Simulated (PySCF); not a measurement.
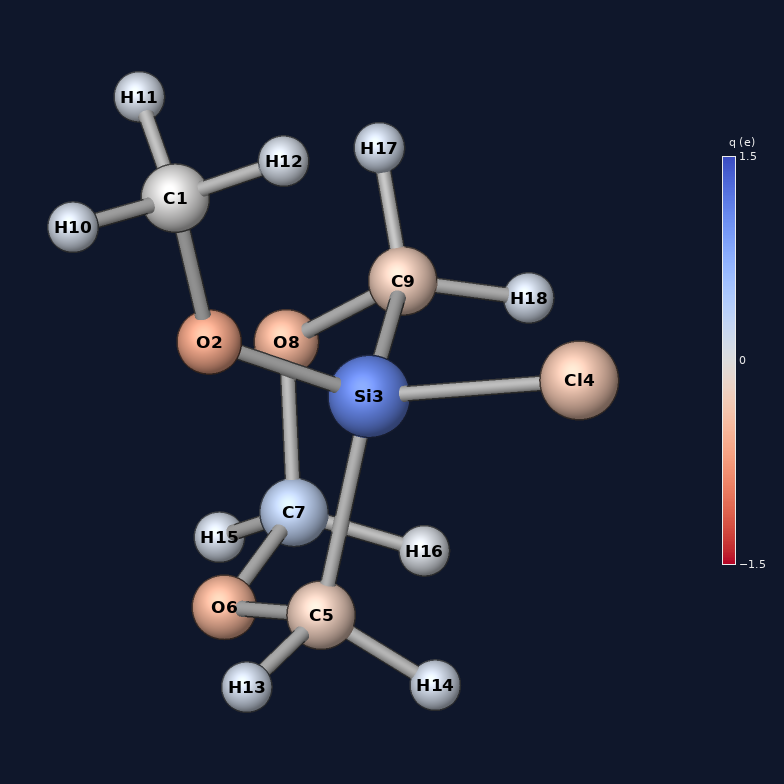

Atoms are coloured by their Mulliken charges. Computed geometry: GFN2-xTB optimisation. No frequency run is at hand to confirm it as a minimum. Method: PBE0/pcSseg-1, gas phase (PySCF 2.14.0).

**Which atom carries the highest charge (most positive or least negative)?**

Si3 (1.08 e).

**And the lowest?**

O2 (−0.62 e).

Give the Mulliken charges atom by atom.

```tsv
atom	value (e)
C1	0.00
O2	−0.62
Si3	1.08
Cl4	−0.34
C5	−0.24
O6	−0.50
C7	0.29
O8	−0.50
C9	−0.26
H10	0.13
H11	0.11
H12	0.10
H13	0.15
H14	0.13
H15	0.13
H16	0.07
H17	0.14
H18	0.14
```

Mulliken values depend strongly on the basis set and can even reverse the polarity of a bond. The geometry is semi-empirical. Around Si such bond lengths and angles can be off by a tenth of an ångström or more and by several degrees, and values that hang on the shape move with them.

Timing: the PBE0/pcSseg-1 NMR shielding run behind this (18 atoms in its input) needed 38 s of wall time on one thread of Intel Xeon 6975P-C, with a peak memory of 0.96 GiB. The host was shared with other jobs.
